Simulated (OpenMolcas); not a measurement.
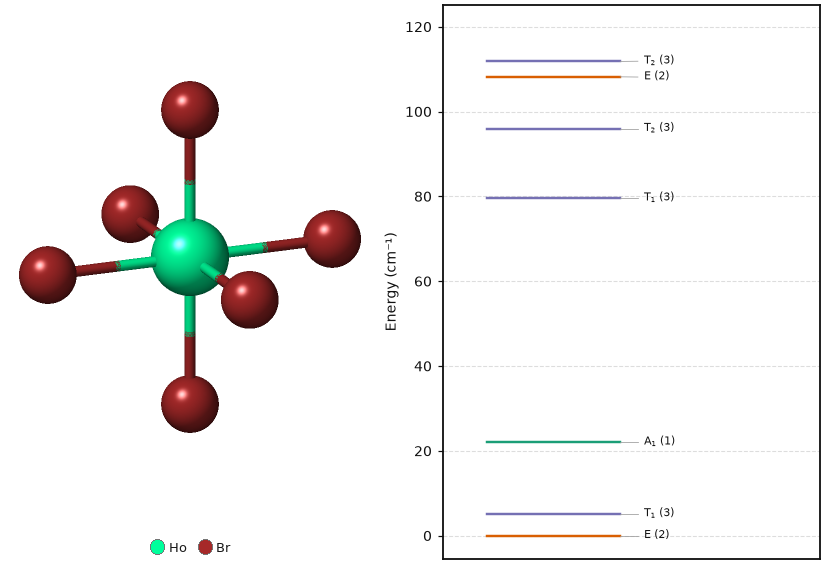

Ho³⁺ (4f¹⁰) as a dopant in CsCaBr₃, a cluster with its 6 nearest Br⁻ at 2.845 Å (octahedron) embedded in model potentials and point charges; the geometry was set, not optimised, and its levels. Labels give the representation in O, Td, D4 or D3 as the site allows (double group for half-integer spin) where it could be assigned and, in brackets, the degeneracy; spin-free states, where drawn, share the zero of the spin-orbit levels. Level of the calculation: state-averaged CASSCF, active space 10 electrons in the shell 4f, basis ANO-RCC-VDZP on all atoms, DKH2 scalar Hamiltonian, spin-orbit coupling by RASSI with atomic mean-field integrals (OpenMolcas).

Question: What does the figure show?

Answer: The ground level is E, doubly degenerate, 94 % from states of spin multiplicity 5. Its principal g values are all close to zero. The next level lies at 5.1 cm⁻¹ (T₁). The lowest J multiplet spreads over 112 cm⁻¹. The active orbitals hold 100 % metal character (Löwdin), and the Mulliken charge of the metal is +1.41.

Caveat: high states of lower spin left out of the spin-orbit mixing; covalent bonds, ligand orbitals missing from the active space; the geometry is set by hand, with no relaxation and no charge compensation; spin-free states above about 46,000 cm⁻¹ are left out of the spin-orbit step.

The OpenMolcas run behind this (15 atoms in its input) needed 3.3 min on one thread of Arm Neoverse V1. Launch command: `OMP_NUM_THREADS=1 MOLCAS_MEM=2457 MOLCAS_PROJECT=a pymolcas a.inp > a.log`. The host was shared with other jobs, which can slow a run.
